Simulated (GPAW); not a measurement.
# Eigenchannels: Si chain with one Se atom in line

The transmission of a Si chain with one Se atom in line is taken apart here into eigenchannels, independent ways through the junction (PBE in GPAW, DZP basis). They are numbered by size at each energy, so that one number can stand for different waves at different energies. The atoms stand where they were built, without relaxation. Both spins are treated alike.

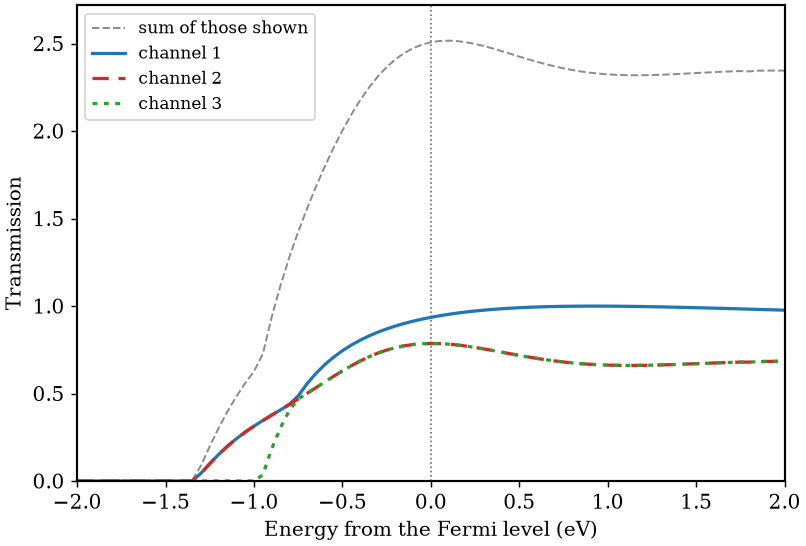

At the Fermi level channel 1, channel 2 and channel 3 pass 0.94, 0.79 and 0.79 of an electron wave for each spin. In this window channel 2 passes more than a tenth only from −1.20 eV on. The leads are straight, evenly spaced chains, which a free chain of such atoms needn't be.

Values given without a source come from calculations.

Cost of the run (GPAW, transmission, PBE, LCAO, Si10Se, 11 atoms, k-mesh 1×1×3, basis dzp, transverse mesh 1×1): 22 s of wall time on 1 thread of Arm Neoverse V2, shared host.
